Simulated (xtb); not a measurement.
**Run report: C$_{3}$H$_{4}$Se, geometry relaxation (part 3 of 3)**

Continued. System: C$_{3}$H$_{4}$Se. Method: GFN2-xTB (xtb 6.7.1 later snapshot).  The settings are looser than a standard set-up, so the numbers are not reference values.

Geometry of the input (Å):
```
C  -0.4861  1.7152  -0.4405
C  0.0229  0.4921  0.0166
C  0.3616  -0.6364  0.3643
Se 0.0918  -2.2210  -0.6554
H  -1.4158  2.0688  -0.1170
H  0.2037  2.3652  -1.0500
H  0.8181  -0.7770  1.2724
H  0.3746  -3.0458  0.4613
```

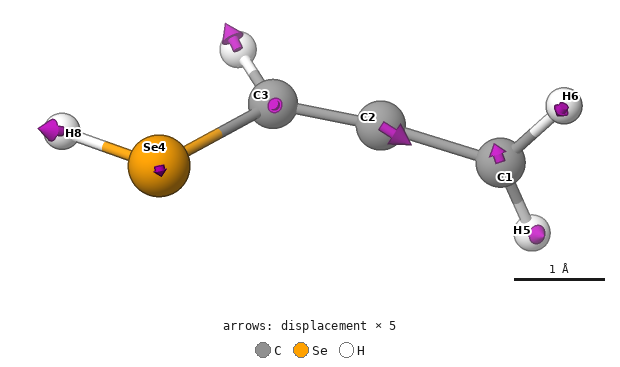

Figure 1. The starting structure with the displacements as pink arrows, magnified 5 times (ball-and-stick view, seen at a tilt). The two geometries are laid on each other by the best rigid fit. The largest move after the best rigid fit is that of C2, 0.083 Å. Largest moves by element: C 0.083 Å, H 0.071 Å, Se 0.026 Å. Among the contacts that change: C1–C2 1.401 → 1.295 Å, C2–C3 1.228 → 1.295 Å, C3–H7 1.026 → 1.079 Å, C1–H6 1.127 → 1.078 Å. Among the angles that change: C2–C1–H6 117.2° → 122.0°, H5–C1–H6 121.1° → 116.5°, C1–C2–C3 173.8° → 177.6°. After 7 geometry steps the energy has fallen by 59.9 kJ/mol. (Atoms are counted from 1 in the order of the input.)

Results in brief

| quantity | value |
| --- | --- |
| outcome | converged |
| electrons treated | 22 |
| total energy | −11.546142 hartree |
| dispersion energy | −0.004196 hartree |
| basis functions | 26 |
| HOMO | −9.96 eV |
| LUMO | −6.51 eV |
| dipole moment | 1.73 D |
| hardware | 1 thread of Arm Neoverse V1, 24 GiB of memory available, shared host |
| peak memory | 0.073 GiB |

Notes

Settings noted for this run: method = gfn2-xtb; task = optimise; opt_level = sloppy; x = {}; partner = base. These settings are looser than, or depart from, a standard set-up, so the numbers are not reference values for this system.

The xtb run behind this (8 atoms in its input) took 0.05 s (wall time) on one thread of Arm Neoverse V1. The command was `xtb input.xyz --gfn2 --opt sloppy > input.out 2> xtb.err`. The machine was shared, so the time is rough.
